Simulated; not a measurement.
Si$_{2}$NH$_{7}$: molecular dynamics (part 1 of 5)

Si$_{2}$NH$_{7}$, computed with RKS PBE0-D4/STO-3G.

It belongs to a series of runs on one base structure; here: dynamics from the last frame of an earlier run. Figures and captions count atoms from 1; the log counts them from 0 in places.

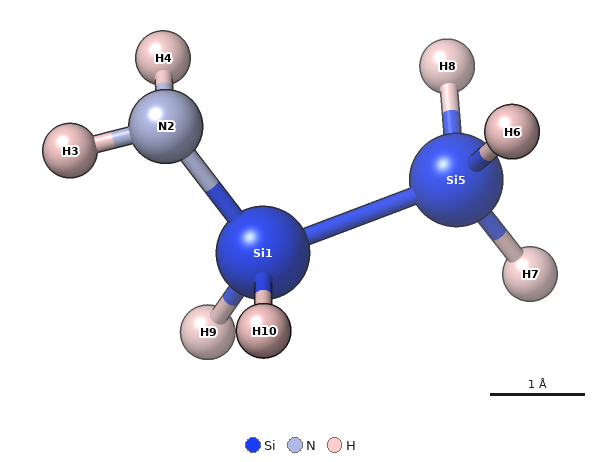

Fig. 1: The input geometry (ball-and-stick view, seen at a tilt; atoms are numbered from 1 in the order of the input). Bond lengths as drawn: H–N 1.04 to 1.06 Å, H–Si 1.44 to 1.48 Å, N–Si 1.76 Å and Si–Si 2.27 Å.

### The input
```yaml
crystal:
  periodic: [false, false, false]
  atoms:
    - { symbol: Si, position_ang: [0.023929, 0.006854, 0.08175] }
    - { symbol: "N", position_ang: [0.09343, -0.354222, 1.803889] }
    - { symbol: H, position_ang: [-0.810559, -0.120866, 2.306043] }
    - { symbol: H, position_ang: [0.723521, 0.286171, 2.33443] }
    - { symbol: Si, position_ang: [2.132319, -0.006495, -0.760732] }
    - { symbol: H, position_ang: [2.637625, -1.36817, -0.73278] }
    - { symbol: H, position_ang: [2.179554, 0.648483, -2.068462] }
    - { symbol: H, position_ang: [3.051912, 0.651842, 0.171554] }
    - { symbol: H, position_ang: [-0.73379, 1.249946, -0.188773] }
    - { symbol: H, position_ang: [-0.783626, -1.035467, -0.490472] }
basis:
  gaussian: { orbitals: STO-3G }
hamiltonian:
  xc: pbe0
  dispersion: d4
md:
  timestep: 0.5
  n_steps: 166
  ensemble: nvt_langevin
  temperature: 300.0
  initial_velocities: maxwell_boltzmann
  seed: 992359
  friction: 0.01
```

Machine: 1 thread of Arm Neoverse V1, 24 GiB of memory available, shared host.

Launched with:
```bash
dft run input.yaml --threads 1 --pin off --max-ram 2048MiB --backend cpu --events-out ev --progress --plain --runs-dir out
```

### Log
```
Engine: dft, aarch64-unknown-linux-gnu
Functional definition: PBE0
  parameter a = 0.25
  parameter kappa = 0.804
  parameter beta = 0.06672455060314922
  exchange = (1 - a)*pbe_x(kappa = kappa, mu = beta*pi^2/3) + a*exact_x
  correlation = pbe_c(beta = beta)
393 factors; integrals over basis functions are off by at most 1.4e-5 eV
mean field evaluation 1: about -17147.0877 eV, gradient 2.3e1 eV
mean field evaluation 2: about -17147.5987 eV, gradient 2.0e1 eV
mean field evaluation 4: about -17148.8165 eV, gradient 3.0e-1 eV
mean field evaluation 8: about -17148.7887 eV, gradient 3.3e-3 eV
mean field -17148.78871273 eV, -630.2063613262 hartree, gradient 1.1e-5 eV, S^2 0.000000; 0 other end points of the search recorded, 0 dependent functions left out
the calculation of the forces begins
reference -17148.78872935 eV, -630.2063619373 hartree; 21, 21 occupied and 9, 9 virtual orbitals, 393 factors
md step     0: t =     0.00 fs  T =   270.0 K  F+E_penalty+E_count = -17148.94733852 eV  E_kin = 0.349002 eV  (20 SCF iters)
these checks for a lower state are left out or cut short: starts, cluster_reference, orbital_swaps, neighbouring_geometries, increment
393 factors; integrals over basis functions are off by at most 1.4e-5 eV
mean field evaluation 16: about -17148.7716 eV, gradient 8.2e-2 eV
mean field -17148.77161526 eV, -630.2057330058 hartree, gradient 8.2e-6 eV, S^2 0.000000; 0 other end points of the search recorded, 0 dependent functions left out
the calculation of the forces begins
reference -17148.77163190 eV, -630.2057336173 hartree; 21, 21 occupied and 9, 9 virtual orbitals, 393 factors
md step     1: t =     0.50 fs  T =   256.6 K  F+E_penalty+E_count = -17148.93022880 eV  E_kin = 0.331656 eV  (25 SCF iters)
[... from here on the SCF iterations and repeated set-up lines of each step are left out, up to the last step ...]
md step     2: t =     1.00 fs  T =   246.0 K  F+E_penalty+E_count = -17148.89546884 eV  E_kin = 0.317997 eV  (25 SCF iters)
md step     3: t =     1.50 fs  T =   209.6 K  F+E_penalty+E_count = -17148.85063822 eV  E_kin = 0.270960 eV  (25 SCF iters)
md step     4: t =     2.00 fs  T =   175.2 K  F+E_penalty+E_count = -17148.80983320 eV  E_kin = 0.226443 eV  (25 SCF iters)
md step     5: t =     2.50 fs  T =   156.3 K  F+E_penalty+E_count = -17148.79555027 eV  E_kin = 0.202097 eV  (18 SCF iters)
md step     6: t =     3.00 fs  T =   185.4 K  F+E_penalty+E_count = -17148.81765982 eV  E_kin = 0.239657 eV  (18 SCF iters)
md step     7: t =     3.50 fs  T =   217.8 K  F+E_penalty+E_count = -17148.86405240 eV  E_kin = 0.281567 eV  (25 SCF iters)
md step     8: t =     4.00 fs  T =   281.0 K  F+E_penalty+E_count = -17148.91814279 eV  E_kin = 0.363265 eV  (25 SCF iters)
md step     9: t =     4.50 fs  T =   319.0 K  F+E_penalty+E_count = -17148.95507973 eV  E_kin = 0.412387 eV  (25 SCF iters)
md step    10: t =     5.00 fs  T =   324.1 K  F+E_penalty+E_count = -17148.96120734 eV  E_kin = 0.418904 eV  (25 SCF iters)
md step    11: t =     5.50 fs  T =   313.8 K  F+E_penalty+E_count = -17148.93667208 eV  E_kin = 0.405652 eV  (24 SCF iters)
md step    12: t =     6.00 fs  T =   264.3 K  F+E_penalty+E_count = -17148.89365107 eV  E_kin = 0.341623 eV  (24 SCF iters)
md step    13: t =     6.50 fs  T =   237.0 K  F+E_penalty+E_count = -17148.84861788 eV  E_kin = 0.306288 eV  (24 SCF iters)
md step    14: t =     7.00 fs  T =   217.7 K  F+E_penalty+E_count = -17148.81054502 eV  E_kin = 0.281441 eV  (24 SCF iters)
md step    15: t =     7.50 fs  T =   194.0 K  F+E_penalty+E_count = -17148.78213017 eV  E_kin = 0.250756 eV  (24 SCF iters)
md step    16: t =     8.00 fs  T =   186.0 K  F+E_penalty+E_count = -17148.76512467 eV  E_kin = 0.240409 eV  (21 SCF iters)
md step    17: t =     8.50 fs  T =   182.1 K  F+E_penalty+E_count = -17148.76259852 eV  E_kin = 0.235377 eV  (24 SCF iters)
md step    18: t =     9.00 fs  T =   193.8 K  F+E_penalty+E_count = -17148.77053528 eV  E_kin = 0.250526 eV  (24 SCF iters)
md step    19: t =     9.50 fs  T =   174.4 K  F+E_penalty+E_count = -17148.78213981 eV  E_kin = 0.225435 eV  (24 SCF iters)
md step    20: t =    10.00 fs  T =   174.8 K  F+E_penalty+E_count = -17148.79519893 eV  E_kin = 0.225906 eV  (23 SCF iters)
md step    21: t =    10.50 fs  T =   195.0 K  F+E_penalty+E_count = -17148.80823689 eV  E_kin = 0.252084 eV  (23 SCF iters)
md step    22: t =    11.00 fs  T =   200.6 K  F+E_penalty+E_count = -17148.82078168 eV  E_kin = 0.259332 eV  (23 SCF iters)
md step    23: t =    11.50 fs  T =   218.6 K  F+E_penalty+E_count = -17148.83692678 eV  E_kin = 0.282625 eV  (23 SCF iters)
md step    24: t =    12.00 fs  T =   234.6 K  F+E_penalty+E_count = -17148.85568535 eV  E_kin = 0.303222 eV  (23 SCF iters)
md step    25: t =    12.50 fs  T =   265.2 K  F+E_penalty+E_count = -17148.87179778 eV  E_kin = 0.342778 eV  (24 SCF iters)
md step    26: t =    13.00 fs  T =   249.8 K  F+E_penalty+E_count = -17148.87620560 eV  E_kin = 0.322911 eV  (24 SCF iters)
md step    27: t =    13.50 fs  T =   245.4 K  F+E_penalty+E_count = -17148.86520090 eV  E_kin = 0.317227 eV  (24 SCF iters)
md step    28: t =    14.00 fs  T =   221.3 K  F+E_penalty+E_count = -17148.84336212 eV  E_kin = 0.286002 eV  (25 SCF iters)
md step    29: t =    14.50 fs  T =   207.9 K  F+E_penalty+E_count = -17148.82155643 eV  E_kin = 0.268704 eV  (25 SCF iters)
md step    30: t =    15.00 fs  T =   196.3 K  F+E_penalty+E_count = -17148.80815470 eV  E_kin = 0.253678 eV  (25 SCF iters)
md step    31: t =    15.50 fs  T =   196.5 K  F+E_penalty+E_count = -17148.81004352 eV  E_kin = 0.254006 eV  (25 SCF iters)
md step    32: t =    16.00 fs  T =   203.9 K  F+E_penalty+E_count = -17148.82821507 eV  E_kin = 0.263583 eV  (25 SCF iters)
md step    33: t =    16.50 fs  T =   239.7 K  F+E_penalty+E_count = -17148.85631346 eV  E_kin = 0.309791 eV  (25 SCF iters, 3 dispersion substeps)
md step    34: t =    17.00 fs  T =   257.1 K  F+E_penalty+E_count = -17148.88593727 eV  E_kin = 0.332321 eV  (21 SCF iters, 3 dispersion substeps)
md step    35: t =    17.50 fs  T =   274.5 K  F+E_penalty+E_count = -17148.90908232 eV  E_kin = 0.354866 eV  (25 SCF iters, 3 dispersion substeps)
md step    36: t =    18.00 fs  T =   284.7 K  F+E_penalty+E_count = -17148.91863241 eV  E_kin = 0.367985 eV  (25 SCF iters, 3 dispersion substeps)
md step    37: t =    18.50 fs  T =   279.6 K  F+E_penalty+E_count = -17148.91270441 eV  E_kin = 0.361416 eV  (25 SCF iters, 3 dispersion substeps)
md step    38: t =    19.00 fs  T =   258.0 K  F+E_penalty+E_count = -17148.89366853 eV  E_kin = 0.333530 eV  (25 SCF iters, 3 dispersion substeps)
md step    39: t =    19.50 fs  T =   229.0 K  F+E_penalty+E_count = -17148.87166806 eV  E_kin = 0.296066 eV  (24 SCF iters, 3 dispersion substeps)
md step    40: t =    20.00 fs  T =   219.6 K  F+E_penalty+E_count = -17148.86068762 eV  E_kin = 0.283804 eV  (24 SCF iters, 3 dispersion substeps)
md step    41: t =    20.50 fs  T =   224.1 K  F+E_penalty+E_count = -17148.86695178 eV  E_kin = 0.289705 eV  (24 SCF iters, 3 dispersion substeps)
md step    42: t =    21.00 fs  T =   231.4 K  F+E_penalty+E_count = -17148.89050076 eV  E_kin = 0.299066 eV  (24 SCF iters, 3 dispersion substeps)
md step    43: t =    21.50 fs  T =   250.9 K  F+E_penalty+E_count = -17148.92172432 eV  E_kin = 0.324282 eV  (24 SCF iters, 3 dispersion substeps)
md step    44: t =    22.00 fs  T =   291.6 K  F+E_penalty+E_count = -17148.95182582 eV  E_kin = 0.376977 eV  (23 SCF iters, 3 dispersion substeps)
md step    45: t =    22.50 fs  T =   298.2 K  F+E_penalty+E_count = -17148.97502333 eV  E_kin = 0.385468 eV  (22 SCF iters, 3 dispersion substeps)
md step    46: t =    23.00 fs  T =   303.6 K  F+E_penalty+E_count = -17148.98582964 eV  E_kin = 0.392431 eV  (23 SCF iters, 3 dispersion substeps)
md step    47: t =    23.50 fs  T =   317.1 K  F+E_penalty+E_count = -17148.98348939 eV  E_kin = 0.409861 eV  (23 SCF iters, 3 dispersion substeps)
md step    48: t =    24.00 fs  T =   311.8 K  F+E_penalty+E_count = -17148.96899283 eV  E_kin = 0.402995 eV  (24 SCF iters, 3 dispersion substeps)
md step    49: t =    24.50 fs  T =   299.0 K  F+E_penalty+E_count = -17148.94550142 eV  E_kin = 0.386443 eV  (24 SCF iters, 3 dispersion substeps)
md step    50: t =    25.00 fs  T =   267.5 K  F+E_penalty+E_count = -17148.91706631 eV  E_kin = 0.345792 eV  (24 SCF iters, 3 dispersion substeps)
md step    51: t =    25.50 fs  T =   242.3 K  F+E_penalty+E_count = -17148.88777347 eV  E_kin = 0.313201 eV  (24 SCF iters, 3 dispersion substeps)
md step    52: t =    26.00 fs  T =   229.4 K  F+E_penalty+E_count = -17148.86181717 eV  E_kin = 0.296499 eV  (21 SCF iters, 3 dispersion substeps)
md step    53: t =    26.50 fs  T =   199.0 K  F+E_penalty+E_count = -17148.84427108 eV  E_kin = 0.257228 eV  (25 SCF iters, 3 dispersion substeps)
md step    54: t =    27.00 fs  T =   207.6 K  F+E_penalty+E_count = -17148.83716309 eV  E_kin = 0.268373 eV  (25 SCF iters, 3 dispersion substeps)
md step    55: t =    27.50 fs  T =   196.7 K  F+E_penalty+E_count = -17148.83754857 eV  E_kin = 0.254274 eV  (25 SCF iters, 3 dispersion substeps)
md step    56: t =    28.00 fs  T =   203.9 K  F+E_penalty+E_count = -17148.84613364 eV  E_kin = 0.263562 eV  (18 SCF iters, 3 dispersion substeps)
md step    57: t =    28.50 fs  T =   211.1 K  F+E_penalty+E_count = -17148.86315622 eV  E_kin = 0.272867 eV  (18 SCF iters, 3 dispersion substeps)
md step    58: t =    29.00 fs  T =   218.3 K  F+E_penalty+E_count = -17148.88591779 eV  E_kin = 0.282161 eV  (25 SCF iters, 3 dispersion substeps)
md step    59: t =    29.50 fs  T =   228.0 K  F+E_penalty+E_count = -17148.90969613 eV  E_kin = 0.294722 eV  (25 SCF iters, 3 dispersion substeps)
md step    60: t =    30.00 fs  T =   234.4 K  F+E_penalty+E_count = -17148.92932312 eV  E_kin = 0.302946 eV  (25 SCF iters, 3 dispersion substeps)
md step    61: t =    30.50 fs  T =   241.3 K  F+E_penalty+E_count = -17148.94028517 eV  E_kin = 0.311912 eV  (24 SCF iters, 3 dispersion substeps)
md step    62: t =    31.00 fs  T =   239.5 K  F+E_penalty+E_count = -17148.94148783 eV  E_kin = 0.309634 eV  (24 SCF iters, 3 dispersion substeps)
md step    63: t =    31.50 fs  T =   205.9 K  F+E_penalty+E_count = -17148.93600720 eV  E_kin = 0.266145 eV  (24 SCF iters, 3 dispersion substeps)
md step    64: t =    32.00 fs  T =   194.6 K  F+E_penalty+E_count = -17148.92601983 eV  E_kin = 0.251507 eV  (24 SCF iters, 3 dispersion substeps)
md step    65: t =    32.50 fs  T =   169.3 K  F+E_penalty+E_count = -17148.91427201 eV  E_kin = 0.218819 eV  (24 SCF iters, 3 dispersion substeps)
md step    66: t =    33.00 fs  T =   182.3 K  F+E_penalty+E_count = -17148.90463472 eV  E_kin = 0.235620 eV  (24 SCF iters, 3 dispersion substeps)
md step    67: t =    33.50 fs  T =   189.9 K  F+E_penalty+E_count = -17148.90088885 eV  E_kin = 0.245505 eV  (24 SCF iters, 3 dispersion substeps)
md step    68: t =    34.00 fs  T =   190.1 K  F+E_penalty+E_count = -17148.90739986 eV  E_kin = 0.245785 eV  (24 SCF iters, 3 dispersion substeps)
md step    69: t =    34.50 fs  T =   203.8 K  F+E_penalty+E_count = -17148.92272818 eV  E_kin = 0.263495 eV  (24 SCF iters, 3 dispersion substeps)
md step    70: t =    35.00 fs  T =   217.7 K  F+E_penalty+E_count = -17148.93962775 eV  E_kin = 0.281363 eV  (21 SCF iters, 3 dispersion substeps)
md step    71: t =    35.50 fs  T =   225.0 K  F+E_penalty+E_count = -17148.95328844 eV  E_kin = 0.290858 eV  (24 SCF iters, 3 dispersion substeps)
md step    72: t =    36.00 fs  T =   240.4 K  F+E_penalty+E_count = -17148.96202833 eV  E_kin = 0.310766 eV  (25 SCF iters, 3 dispersion substeps)
md step    73: t =    36.50 fs  T =   238.9 K  F+E_penalty+E_count = -17148.96351302 eV  E_kin = 0.308760 eV  (25 SCF iters, 3 dispersion substeps)
md step    74: t =    37.00 fs  T =   233.0 K  F+E_penalty+E_count = -17148.95805355 eV  E_kin = 0.301215 eV  (25 SCF iters, 3 dispersion substeps)
md step    75: t =    37.50 fs  T =   236.8 K  F+E_penalty+E_count = -17148.95050764 eV  E_kin = 0.306060 eV  (25 SCF iters, 3 dispersion substeps)
md step    76: t =    38.00 fs  T =   221.5 K  F+E_penalty+E_count = -17148.94222979 eV  E_kin = 0.286360 eV  (25 SCF iters, 3 dispersion substeps)
md step    77: t =    38.50 fs  T =   213.8 K  F+E_penalty+E_count = -17148.93216471 eV  E_kin = 0.276405 eV  (25 SCF iters, 3 dispersion substeps)
md step    78: t =    39.00 fs  T =   212.9 K  F+E_penalty+E_count = -17148.92187381 eV  E_kin = 0.275140 eV  (25 SCF iters, 3 dispersion substeps)
md step    79: t =    39.50 fs  T =   210.1 K  F+E_penalty+E_count = -17148.91219749 eV  E_kin = 0.271629 eV  (25 SCF iters, 3 dispersion substeps)
md step    80: t =    40.00 fs  T =   198.7 K  F+E_penalty+E_count = -17148.90565439 eV  E_kin = 0.256778 eV  (25 SCF iters, 3 dispersion substeps)
md step    81: t =    40.50 fs  T =   188.2 K  F+E_penalty+E_count = -17148.90552278 eV  E_kin = 0.243249 eV  (18 SCF iters, 3 dispersion substeps)
md step    82: t =    41.00 fs  T =   191.5 K  F+E_penalty+E_count = -17148.91197645 eV  E_kin = 0.247500 eV  (18 SCF iters, 3 dispersion substeps)
md step    83: t =    41.50 fs  T =   214.1 K  F+E_penalty+E_count = -17148.92514783 eV  E_kin = 0.276759 eV  (18 SCF iters, 3 dispersion substeps)
md step    84: t =    42.00 fs  T =   240.0 K  F+E_penalty+E_count = -17148.94270107 eV  E_kin = 0.310186 eV  (25 SCF iters, 3 dispersion substeps)
md step    85: t =    42.50 fs  T =   248.3 K  F+E_penalty+E_count = -17148.95684699 eV  E_kin = 0.320912 eV  (25 SCF iters, 3 dispersion substeps)
md step    86: t =    43.00 fs  T =   240.5 K  F+E_penalty+E_count = -17148.96215375 eV  E_kin = 0.310807 eV  (25 SCF iters, 3 dispersion substeps)
md step    87: t =    43.50 fs  T =   254.6 K  F+E_penalty+E_count = -17148.95780524 eV  E_kin = 0.329128 eV  (25 SCF iters, 3 dispersion substeps)
md step    88: t =    44.00 fs  T =   243.0 K  F+E_penalty+E_count = -17148.94302101 eV  E_kin = 0.314047 eV  (21 SCF iters, 3 dispersion substeps)
md step    89: t =    44.50 fs  T =   233.9 K  F+E_penalty+E_count = -17148.91923992 eV  E_kin = 0.302339 eV  (24 SCF iters, 3 dispersion substeps)
md step    90: t =    45.00 fs  T =   227.1 K  F+E_penalty+E_count = -17148.89256569 eV  E_kin = 0.293540 eV  (24 SCF iters, 3 dispersion substeps)
md step    91: t =    45.50 fs  T =   213.7 K  F+E_penalty+E_count = -17148.86959833 eV  E_kin = 0.276201 eV  (17 SCF iters, 3 dispersion substeps)
md step    92: t =    46.00 fs  T =   204.3 K  F+E_penalty+E_count = -17148.86096718 eV  E_kin = 0.264023 eV  (18 SCF iters, 3 dispersion substeps)
md step    93: t =    46.50 fs  T =   215.4 K  F+E_penalty+E_count = -17148.87271225 eV  E_kin = 0.278472 eV  (18 SCF iters, 3 dispersion substeps)
md step    94: t =    47.00 fs  T =   235.0 K  F+E_penalty+E_count = -17148.89932065 eV  E_kin = 0.303723 eV  (18 SCF iters, 3 dispersion substeps)
md step    95: t =    47.50 fs  T =   284.7 K  F+E_penalty+E_count = -17148.93343875 eV  E_kin = 0.367991 eV  (24 SCF iters, 3 dispersion substeps)
md step    96: t =    48.00 fs  T =   309.1 K  F+E_penalty+E_count = -17148.96461913 eV  E_kin = 0.399507 eV  (24 SCF iters, 3 dispersion substeps)
md step    97: t =    48.50 fs  T =   342.7 K  F+E_penalty+E_count = -17148.98214213 eV  E_kin = 0.442986 eV  (24 SCF iters, 3 dispersion substeps)
md step    98: t =    49.00 fs  T =   342.4 K  F+E_penalty+E_count = -17148.98101354 eV  E_kin = 0.442590 eV  (24 SCF iters, 3 dispersion substeps)
md step    99: t =    49.50 fs  T =   332.1 K  F+E_penalty+E_count = -17148.96398958 eV  E_kin = 0.429301 eV  (24 SCF iters, 3 dispersion substeps)
md step   100: t =    50.00 fs  T =   325.4 K  F+E_penalty+E_count = -17148.93880762 eV  E_kin = 0.420664 eV  (24 SCF iters, 3 dispersion substeps)
md step   101: t =    50.50 fs  T =   302.4 K  F+E_penalty+E_count = -17148.91358807 eV  E_kin = 0.390921 eV  (25 SCF iters, 3 dispersion substeps)
md step   102: t =    51.00 fs  T =   276.2 K  F+E_penalty+E_count = -17148.89520035 eV  E_kin = 0.357049 eV  (25 SCF iters, 3 dispersion substeps)
md step   103: t =    51.50 fs  T =   264.2 K  F+E_penalty+E_count = -17148.88598762 eV  E_kin = 0.341473 eV  (25 SCF iters, 3 dispersion substeps)
md step   104: t =    52.00 fs  T =   261.5 K  F+E_penalty+E_count = -17148.88293722 eV  E_kin = 0.338065 eV  (25 SCF iters, 3 dispersion substeps)
md step   105: t =    52.50 fs  T =   252.7 K  F+E_penalty+E_count = -17148.88262988 eV  E_kin = 0.326604 eV  (25 SCF iters, 3 dispersion substeps)
md step   106: t =    53.00 fs  T =   255.0 K  F+E_penalty+E_count = -17148.88260920 eV  E_kin = 0.329592 eV  (25 SCF iters, 3 dispersion substeps)
md step   107: t =    53.50 fs  T =   270.7 K  F+E_penalty+E_count = -17148.88408181 eV  E_kin = 0.349918 eV  (21 SCF iters, 3 dispersion substeps)
md step   108: t =    54.00 fs  T =   269.8 K  F+E_penalty+E_count = -17148.88883111 eV  E_kin = 0.348686 eV  (25 SCF iters, 3 dispersion substeps)
md step   109: t =    54.50 fs  T =   268.0 K  F+E_penalty+E_count = -17148.89834048 eV  E_kin = 0.346428 eV  (25 SCF iters, 3 dispersion substeps)
md step   110: t =    55.00 fs  T =   271.2 K  F+E_penalty+E_count = -17148.91143870 eV  E_kin = 0.350509 eV  (25 SCF iters, 3 dispersion substeps)
```

Cost: the PBE0-D4/STO-3G dynamics run behind this (10 atoms in its input) took 4 min of wall time on one thread of Arm Neoverse V1. The machine was shared with other jobs. The program was a development build.
